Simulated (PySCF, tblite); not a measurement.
# C₃H₆B₂ClP: geometry, infrared bands and NMR shifts

What infrared bands and NMR shifts should C₃H₆B₂ClP (`BPB(Cl)C#CC`) show?

The runs use tblite 0.8.0 and PySCF 2.14.0, with density-fitted response routines of our own; the level of theory stands in each step. All values are computed, except where a source is named. Atoms count from 0, in the outputs and in this text.

### Step 1. Starting geometry

13 atoms, charge 0, multiplicity 1; geometry from: force field or distance geometry start.

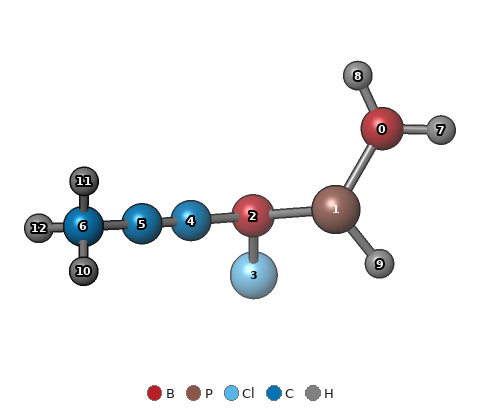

As it starts; boron red, phosphorus brown, chlorine blue, carbon blue, hydrogen grey, atoms numbered.

### Step 2. Relaxing the molecule with GFN2-xTB

Job settings and geometry (Å):

```
{"job": {"kind": "relax", "xc": "GFN2-xTB", "basis": "xTB"}, "charge": 0, "multiplicity": 1}
B      3.239500     1.084900    -0.175500
P      1.984700    -0.229800     0.401800
B      0.719300    -0.736200    -0.969300
Cl     0.983200    -2.434300    -1.679700
C     -0.763600    -0.398600    -0.606100
C     -1.920200    -0.134300    -0.350000
C     -3.304500     0.209100    -0.039400
H      4.345500     1.029800     0.253100
H      2.925900     2.108600    -0.681000
H      2.746300    -1.406400     0.819800
H     -3.667900    -0.321400     0.873900
H     -3.337900     1.300200     0.131500
H     -3.954700    -0.071100    -0.858100
```

On the command line:

```console
$ OMP_NUM_THREADS=1 python probes_run.py task.json out
```

One launch serves the whole session: the jobs run in the order shown.

Log:

```text
step      E/eV     max force
  0    -515.51023    2.630
  1    -515.71994    2.090
  2    -515.90139    5.190
  3    -516.11298    1.619
  4    -516.14932    0.659
  5    -516.17850    0.431
  6    -516.19017    0.384
  7    -516.20212    0.328
  8    -516.21107    0.289
  9    -516.22178    0.334
 10    -516.23083    0.284
 11    -516.23862    0.225
 12    -516.24608    0.292
 13    -516.25466    0.344
 14    -516.26143    0.271
 15    -516.26549    0.179
 16    -516.26931    0.198
 17    -516.27457    0.279
 18    -516.28038    0.268
 19    -516.28476    0.203
 20    -516.28810    0.195
 21    -516.29135    0.202
 22    -516.29597    0.298
 23    -516.30354    0.331
 24    -516.31237    0.348
 25    -516.32032    0.281
 26    -516.32810    0.299
 27    -516.33632    0.405
 28    -516.34605    0.389
 29    -516.35600    0.317
 30    -516.36283    0.206
 31    -516.36410    0.481
 32    -516.37325    0.272
 33    -516.37724    0.212
 34    -516.38249    0.181
 35    -516.38567    0.161
 36    -516.38865    0.131
 37    -516.39100    0.125
 38    -516.39454    0.114
 39    -516.39686    0.109
 40    -516.39880    0.108
 41    -516.40125    0.156
 42    -516.40488    0.199
 43    -516.40909    0.187
 44    -516.41364    0.175
 45    -516.41775    0.155
 46    -516.42155    0.130
 47    -516.42436    0.142
 48    -516.42796    0.125
 49    -516.43084    0.128
 50    -516.43311    0.146
 51    -516.43525    0.203
 52    -516.43775    0.163
 53    -516.44099    0.173
 54    -516.44493    0.137
 55    -516.44773    0.131
 56    -516.45035    0.129
 57    -516.45235    0.125
 58    -516.45441    0.113
 59    -516.45632    0.090
 60    -516.45793    0.104
 61    -516.45898    0.104
 62    -516.46000    0.085
 63    -516.46133    0.095
 64    -516.46287    0.110
 65    -516.46487    0.126
 66    -516.46750    0.160
 67    -516.47103    0.152
 68    -516.47507    0.154
 69    -516.47865    0.142
 70    -516.48114    0.153
 71    -516.48270    0.126
 72    -516.48375    0.123
 73    -516.48446    0.081
 74    -516.48481    0.065
 75    -516.48514    0.031
 76    -516.48527    0.020
 77    -516.48537    0.026
 78    -516.48546    0.028
 79    -516.48559    0.038
 80    -516.48572    0.033
 81    -516.48581    0.022
 82    -516.48589    0.019
 83    -516.48596    0.020
 84    -516.48604    0.018
 85    -516.48610    0.015
 86    -516.48614    0.012
 87    -516.48617    0.012
 88    -516.48622    0.014
 89    -516.48629    0.019
 90    -516.48636    0.022
 91    -516.48648    0.027
 92    -516.48666    0.035
 93    -516.48693    0.058
 94    -516.48727    0.062
 95    -516.48754    0.052
 96    -516.48770    0.035
 97    -516.48781    0.027
 98    -516.48792    0.027
 99    -516.48804    0.029
100    -516.48812    0.037
101    -516.48819    0.032
102    -516.48826    0.026
103    -516.48834    0.035
104    -516.48840    0.012
105    -516.48842    0.019
106    -516.48843    0.016
107    -516.48844    0.009
```

Relaxation path: (not every step is listed)

```
step  energy from step 0 (eV)  largest force (eV/Å)
   0                   0.0000                2.6298
   1                  -0.2097                2.0900
   2                  -0.3912                5.1895
   3                  -0.6028                1.6194
   4                  -0.6391                0.6589
   5                  -0.6683                0.4305
   6                  -0.6799                0.3837
   7                  -0.6919                0.3282
   8                  -0.7008                0.2894
  17                  -0.7643                0.2786
  26                  -0.8179                0.2987
  35                  -0.8754                0.1606
  44                  -0.9034                0.1752
  53                  -0.9308                0.1729
  62                  -0.9498                0.0855
  71                  -0.9725                0.1259
  80                  -0.9755                0.0331
  89                  -0.9761                0.0187
  98                  -0.9777                0.0271
 102                  -0.9780                0.0263
 103                  -0.9781                0.0352
 104                  -0.9782                0.0122
 105                  -0.9782                0.0193
 106                  -0.9782                0.0163
 107                  -0.9782                0.0093
```

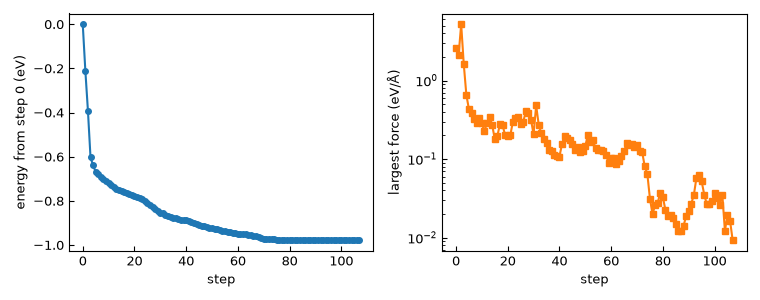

Energy and largest force along the relaxation.

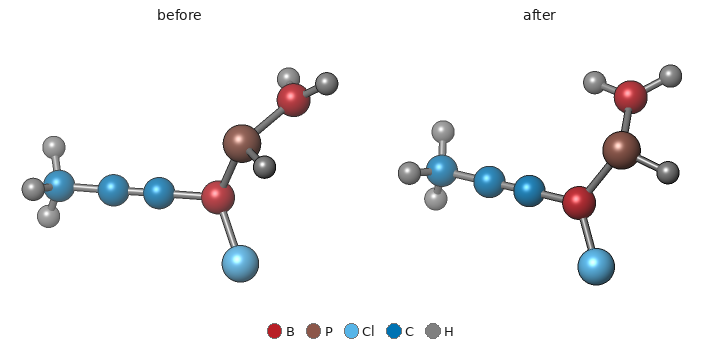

Before and after, at one scale.

Distances of close pairs at the start and the end, largest changes first:

```
  bond  before (Å)  after (Å)  change (Å)
B2–Cl3       1.860      1.731      -0.128
 B0–P1       1.907      1.807      -0.100
 P1–H9       1.463      1.378      -0.085
 P1–B2       1.933      1.852      -0.081
 B2–C4       1.564      1.499      -0.064
C6–H10       1.117      1.090      -0.027
 B0–H7       1.187      1.168      -0.020
 C5–C6       1.460      1.442      -0.018
```

The next job starts from the end point, and lists it.

### Step 3. Vibrational analysis with GFN2-xTB

Job settings and geometry (Å):

```
{"job": {"kind": "ir", "xc": "GFN2-xTB", "basis": "xTB"}, "charge": 0, "multiplicity": 1}
B      2.475247     1.153371    -0.020767
P      2.291263    -0.613141     0.309661
B      0.769171    -1.387460    -0.407510
Cl     0.883473    -2.953831    -1.136346
C     -0.559498    -0.697694    -0.323026
C     -1.635114    -0.148250    -0.267908
C     -2.915064     0.511366    -0.197865
H      3.532854     1.612798    -0.205767
H      1.522460     1.828257     0.048881
H      3.370062    -1.339311    -0.145368
H     -3.486187     0.114302     0.641332
H     -2.778883     1.583436    -0.057437
H     -3.474172     0.336642    -1.116856
```

Log:

```text
mode    cm-1     km/mol
  1       4.7      0.11
  2      54.4      1.06
  3      59.5      0.20
  4      97.6      1.63
  5     135.4      0.61
  6     189.3      3.13
  7     264.0      2.05
  8     302.0      5.07
  9     328.9      6.17
 10     390.7      1.27
 11     414.5      0.82
 12     431.4     35.98
 13     548.7     22.75
 14     697.8     13.78
 15     766.2    137.02
 16     778.3    118.39
 17     825.4     14.42
 18     880.0     52.36
 19     891.9    112.33
 20    1005.1      9.56
 21    1021.0      2.83
 22    1151.8     93.09
 23    1225.3     27.15
 24    1380.7      2.69
 25    1441.9      9.53
 26    1443.0      8.35
 27    2305.4    332.53
 28    2378.7     71.96
 29    2633.1     95.73
 30    2678.9     89.66
 31    3002.9     12.53
 32    3005.5     14.58
 33    3010.7     20.52
```

Which atoms move in the most intense modes:

```
cm⁻¹  km/mol                      atoms
 766   137.0  H8 37 %, H7 34 %, B0 23 %
 778   118.4                    B2 65 %
 892   112.3  B2 43 %, C6 25 %, H9 15 %
1152    93.1  H8 41 %, H7 40 %, B0 18 %
2305   332.5           C5 52 %, C4 46 %
2379    72.0                    H9 97 %
2633    95.7           H8 61 %, H7 36 %
2679    89.7  H7 57 %, H8 32 %, B0 11 %
```

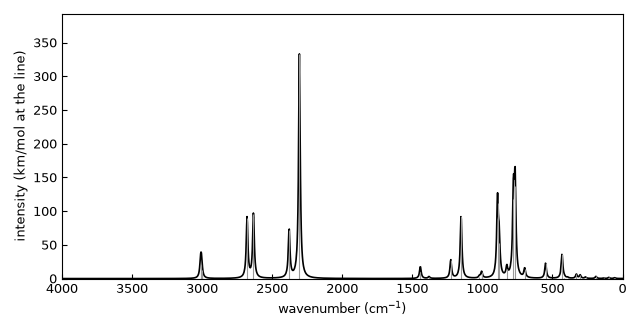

The infrared spectrum from these modes, unscaled. Lines are broadened to a width of 14 cm⁻¹ (Lorentzian).

### Step 4. NMR shieldings: PBE0/pcSseg-1

Same as in step 3 but for these lines:

```diff
@@ -1,2 +1,2 @@
-{"job": {"kind": "ir", "xc": "GFN2-xTB", "basis": "xTB"}, "charge": 0, "multiplicity": 1}
+{"job": {"kind": "nmr", "xc": "PBE0", "basis": "pcSseg-1"}, "charge": 0, "multiplicity": 1}
 B      2.475247     1.153371    -0.020767
```

Level: GIAO PBE0/pcSseg-1 NMR shielding, non-relativistic, gas phase.

Log:

```text
coarse grid: 12400 points
cycle   1  E = -968.5333211526  dE =  8.208e-01  |g| = 3.761e-01  |ddm| = 3.723e+00
cycle   2  E = -968.5252757111  dE =  8.045e-03  |g| = 4.222e-01  |ddm| = 9.845e-01
cycle   3  E = -968.5704529514  dE = -4.518e-02  |g| = 1.266e-01  |ddm| = 5.085e-01
cycle   4  E = -968.5738501199  dE = -3.397e-03  |g| = 4.784e-02  |ddm| = 1.184e-01
cycle   5  E = -968.5744347586  dE = -5.846e-04  |g| = 1.330e-02  |ddm| = 5.632e-02
cycle   6  E = -968.5744896050  dE = -5.485e-05  |g| = 1.977e-03  |ddm| = 1.864e-02
cycle   7  E = -968.5744907266  dE = -1.122e-06  |g| = 7.668e-04  |ddm| = 3.184e-03
final grid: 111944 points
cycle   8  E = -968.6127254626  dE = -3.541e-05  |g| = 6.433e-03  |ddm| = 3.586e-02
cycle   9  E = -968.6127237409  dE =  1.722e-06  |g| = 6.619e-03  |ddm| = 1.608e-02
cycle  10  E = -968.6127360765  dE = -1.234e-05  |g| = 1.153e-03  |ddm| = 9.306e-03
cycle  11  E = -968.6127363490  dE = -2.725e-07  |g| = 6.267e-04  |ddm| = 1.437e-03
cycle  12  E = -968.6127364461  dE = -9.717e-08  |g| = 9.628e-05  |ddm| = 5.849e-04
cycle  13  E = -968.6127364486  dE = -2.475e-09  |g| = 2.424e-05  |ddm| = 1.503e-04
cycle  14  E = -968.6127364488  dE = -1.692e-10  |g| = 5.649e-06  |ddm| = 2.839e-05
converged SCF energy = -968.6127364488

GIAO shielding tensors (ppm)
atom      isotropic    diamagn.    paramagn.     s11        s22        s33       span
  0 B       29.011     197.459    -168.448    -57.790      0.050    144.774    202.564
  1 P      330.895     971.093    -640.198    130.490    412.504    449.691    319.200
  2 B       49.760     195.011    -145.250     -2.746     41.884    110.143    112.889
  3 Cl     674.545    1147.650    -473.105    379.674    670.218    973.743    594.070
  4 C       94.190     258.716    -164.527      0.037      7.529    275.004    274.967
  5 C       52.762     274.148    -221.386    -14.773     -3.422    176.482    191.255
  6 C      179.753     252.449     -72.696    172.136    173.200    193.922     21.786
  7 H       23.843      29.290      -5.447     16.859     26.885     27.785     10.926
  8 H       23.876      31.555      -7.679     16.240     26.768     28.622     12.382
  9 H       26.894      30.481      -3.587     22.689     26.771     31.222      8.533
 10 H       29.334      27.602       1.732     24.677     27.507     35.817     11.140
 11 H       29.304      30.403      -1.099     24.180     27.854     35.879     11.698
 12 H       29.341      26.737       2.604     24.463     27.656     35.902     11.439
```

It took 33 s on 1 thread of Arm Neoverse N1, shared host; peak memory 0.73 GiB.

Shifts follow as δ = σ(reference) − σ, with reference shieldings (ppm) from runs at the same level and on the same kind of geometry: 1H TMS 31.72, 13C TMS 186.9, 31P H3PO4 318.4, 11B BF3·OEt2 100.1, 35Cl HCl 950. The references are single molecules in the gas phase, so shifts against H2O, NH3, PH3, H3PO4 or CFCl3 are not on the usual liquid scales and can be off by tens of ppm. Atoms listed in one row are averaged.

```
        atoms                              environment  σ (ppm)  δ (ppm)  δ scaled to CDCl3
           C5                            alkyne carbon     52.8    134.2              129.0
           C4                            alkyne carbon     94.2     92.7               88.6
           C6                propargylic methyl carbon    179.8      7.2                5.1
       H7, H8          hydrogen on a boron bonded to P    23.86     7.86                  –
           H9   hydrogen on a phosphorus bonded to 2 B    26.89     4.82                  –
H10, H11, H12  hydrogen on a propargylic methyl carbon    29.33     2.39               2.36
           B0                   boron bonded to P, 2 H     29.0     71.1                  –
           B2                 boron bonded to C, Cl, P     49.8     50.3                  –
           P1              phosphorus bonded to 2 B, H    330.9    -12.5                  –
          Cl3                     chlorine bonded to B      675      275                  –
```

The scaled column applies a straight-line fit of computed shieldings to shifts measured in CDCl3, with any fitted terms for Cl, Br or S neighbours (root-mean-square error 0.16 ppm for H, 1.9 ppm for C).

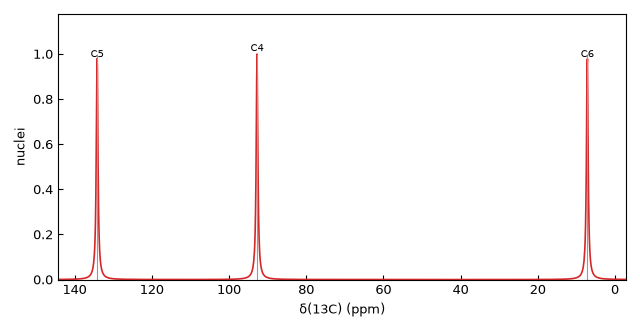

13C lines at the computed shifts, without couplings. Lines are broadened to a width of 0.51 ppm (Lorentzian).

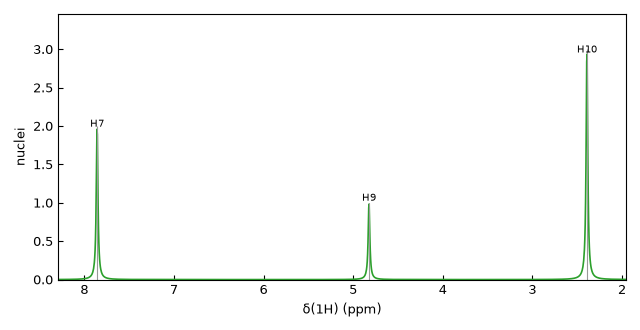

1H lines at the computed shifts, without couplings. Lines are broadened to a width of 0.02 ppm (Lorentzian).

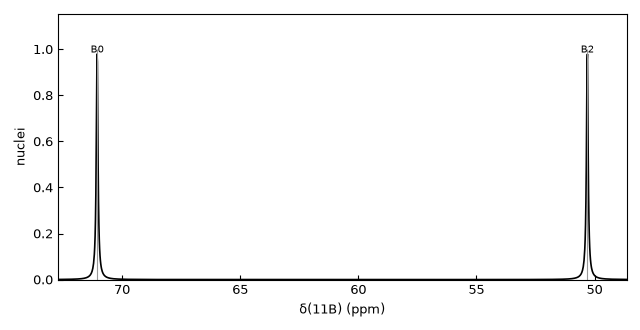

11B lines at the computed shifts, without couplings. Lines are broadened to a width of 0.08 ppm (Lorentzian).

The run also stored atomic charges by several schemes (e):

```
atoms  Mulliken    IAO  Hirshfeld  ESP fit
   B0     -0.06  -0.25       0.05     0.14
   P1     -0.15   0.30       0.04    -0.20
   B2      0.36  -0.05       0.10     0.32
  Cl3     -0.19  -0.04      -0.06    -0.13
   C4     -0.21  -0.19      -0.15    -0.45
   C5     -0.24   0.04       0.00     0.30
   C6     -0.16  -0.44      -0.09    -0.57
```

ESP fit charges:

B0 0.14; P1 -0.20; B2 0.32; Cl3 -0.13; C4 -0.45; C5 0.30; C6 -0.57; H7 -0.05; H8 -0.05; H9 0.10; H10 0.20; H11 0.20; H12 0.19

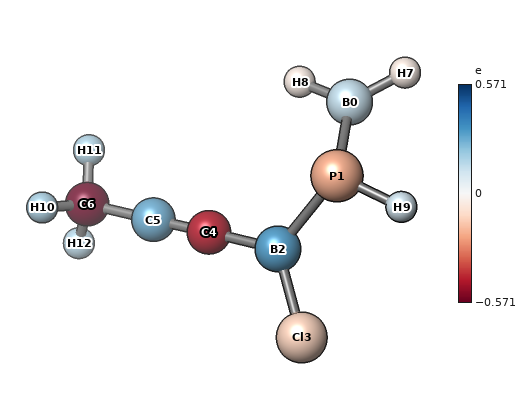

ESP fit charges, as colours on the atoms.

Mayer bond orders: B0–P1 1.27, P1–B2 1.08, B2–Cl3 1.10, B2–C4 1.11, C4–C5 2.58, C5–C6 1.19.

### Step 5. Outcome

| quantity | value |
| --- | --- |
| strongest single infrared mode (GFN2-xTB) | 2305 cm⁻¹, 333 km/mol |
| zero-point energy (GFN2-xTB) | 51.1 kcal/mol |
| 13C shifts against TMS (PBE0/pcSseg-1) | 134.2, 92.7, 7.2 ppm |
| 1H shifts against TMS (PBE0/pcSseg-1, means over atoms taken as alike) | 7.86, 4.82, 2.39 ppm |
| 11B shifts against BF3·OEt2 (PBE0/pcSseg-1) | 71.1, 50.3 ppm |
| 31P shifts against H3PO4 (PBE0/pcSseg-1) | -12.5 ppm |
| 35Cl shifts against HCl (PBE0/pcSseg-1) | 275 ppm |

The optimisation took 107 steps and gained 0.978 eV; among the close pairs (by a distance rule), B2–Cl3 changed most, from 1.860 to 1.731 Å. All 33 modes are real, so the xTB geometry is a minimum. The strongest single mode, at 2305 cm⁻¹, moves mainly C5 and C4. GFN2-xTB is a fitted tight-binding method: band positions and strengths are rough. Its intensities can rank the bands wrongly. At PBE0/pcSseg-1: Shielding is most anisotropic at Cl3 (span 594 ppm, paramagnetic term -473 ppm).
